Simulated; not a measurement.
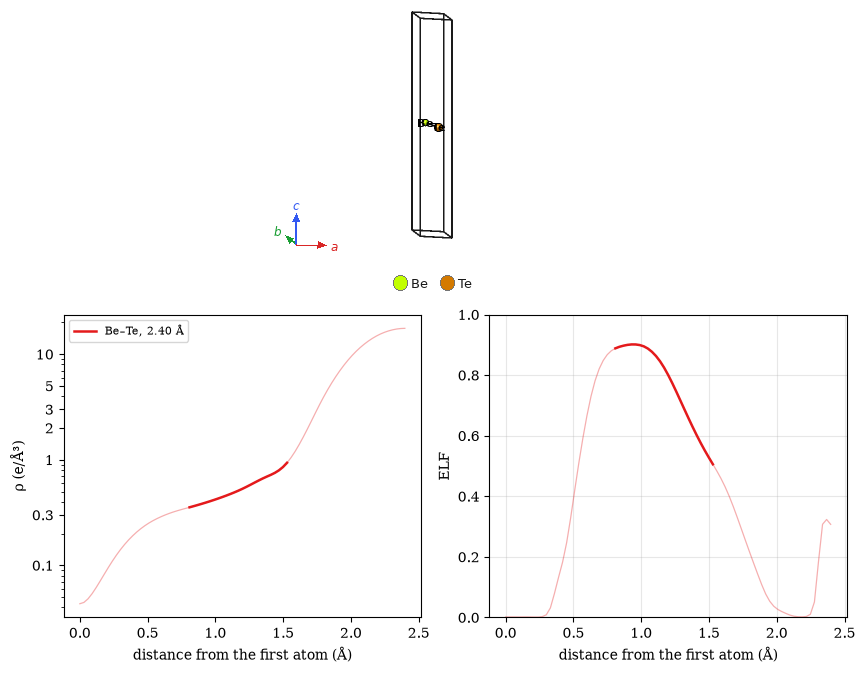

The picture shows: BeTe (slab). Valence electron density and ELF along straight lines between neighbouring atoms. Thin, pale parts lie inside the atomic spheres. The structure is drawn too.

These are results of DFT PBE+D3(BJ), scalar-relativistic, plane waves, PAW, not measurements.

The density is the valence pseudo-density of a PAW calculation; it isn't the true density close to the nuclei.

What can be read from the curves?

Answer. Be–Te (2.40 Å): ρ is about 0.53 e/Å³ halfway; the ELF peaks at about 0.90 between the atoms; a covalent bond.

Cost: the PBE+D3(BJ) single point behind this (2 atoms in its input) took 12 s on one thread of Arm Neoverse V1, with a peak memory of 0.48 GiB. The host was shared, so the time is rough. The program was a development build.
